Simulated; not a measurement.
## Run report: C₄H₈N₂, single-point calculation

- system: C₄H₈N₂, SMILES C#CC(C)(N)N
- method: RKS B3LYP/def2-TZVPP

The geometry comes from this level: PBE0-D4/def2-TZVP.

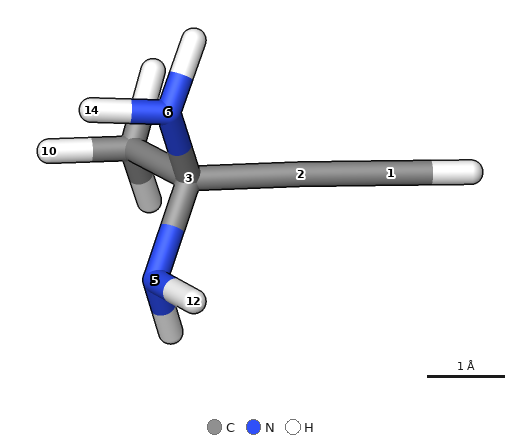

Figure 1. The structure as given in the input (stick view, seen at a tilt; atoms are numbered from 1 in the order of the input). Bond lengths as drawn: C–C 1.20 to 1.53 Å, C–H 1.06 to 1.09 Å, C–N 1.46 Å and H–N 1.01 Å.

Input file:
```yaml
crystal:
  periodic: [true, true, true]
  atoms:
    - {symbol: C, position_ang: [0.552277, 1.295283, -2.061740]}
    - {symbol: C, position_ang: [0.306659, 0.590638, -1.120994]}
    - {symbol: C, position_ang: [-0.039722, -0.250866, 0.042072]}
    - {symbol: C, position_ang: [-0.125760, 0.637965, 1.285071]}
    - {symbol: N, position_ang: [-1.316161, -0.931681, -0.116335]}
    - {symbol: N, position_ang: [0.956085, -1.307925, 0.137504]}
    - {symbol: H, position_ang: [0.771191, 1.910494, -2.902196]}
    - {symbol: H, position_ang: [-0.893181, 1.407423, 1.170602]}
    - {symbol: H, position_ang: [0.829014, 1.135384, 1.461986]}
    - {symbol: H, position_ang: [-0.378451, 0.015559, 2.145910]}
    - {symbol: H, position_ang: [-2.061566, -0.257941, -0.241841]}
    - {symbol: H, position_ang: [-1.275183, -1.510438, -0.947479]}
    - {symbol: H, position_ang: [1.886906, -0.915280, 0.199649]}
    - {symbol: H, position_ang: [0.774694, -1.847816, 0.976391]}
basis:
  gaussian: {orbitals: def2-TZVPP}
hamiltonian: {xc: {name: B3LYP}}
scf: {lower_state_search: light}
```

Machine: 4 threads of Intel Xeon, 15 GiB of memory available, shared host.

Launch command:
```bash
dft run in.yaml --threads 4 --pin off --events-out ev --progress --plain --max-ram 10444MiB
```

What the program printed:
```
Error: YAML parse error: error: line 2 column 3: crystal: missing field `lattice` (a structure is typed as `lattice` and `atoms`, a molecule's as `atoms` in Å alone, or read from a run's directory, `checkpoint`)
 --> <input>:2:3
  |
1 | crystal:
2 |   periodic: [true, true, true]
  |   ^ crystal: missing field `lattice` (a structure is typed as `lattice` and `atoms`, a molecule's as `atoms` in Å alone, or read from a run's directory, `checkpoint`)
3 |   atoms:
4 |     - {symbol: C, position_ang: [0.552277, 1.295283, -2.061740]}
  |
```

Outcome:

```tsv
quantity	value
outcome	refused by the program
```

A setting was made wrong on purpose: periodic. The program refused the input: “YAML parse error: error: line 2 column 3: crystal: missing field `lattice` (a structure is typed as `lattice` and `atoms`, a molecule's as `atoms` in Å alone, or read from a run's directory, `checkpoint`) --> <input>:2:3 | 1 | crystal: 2 | periodic: [true, true, true] | ^ crystal: missing field `lattice` (a structure …”

Run time: the run behind this (14 atoms in its input) lasted 0.05 s of wall time on 4 threads of Intel Xeon Platinum 8488C. The machine was shared with other jobs. The program was a development build.
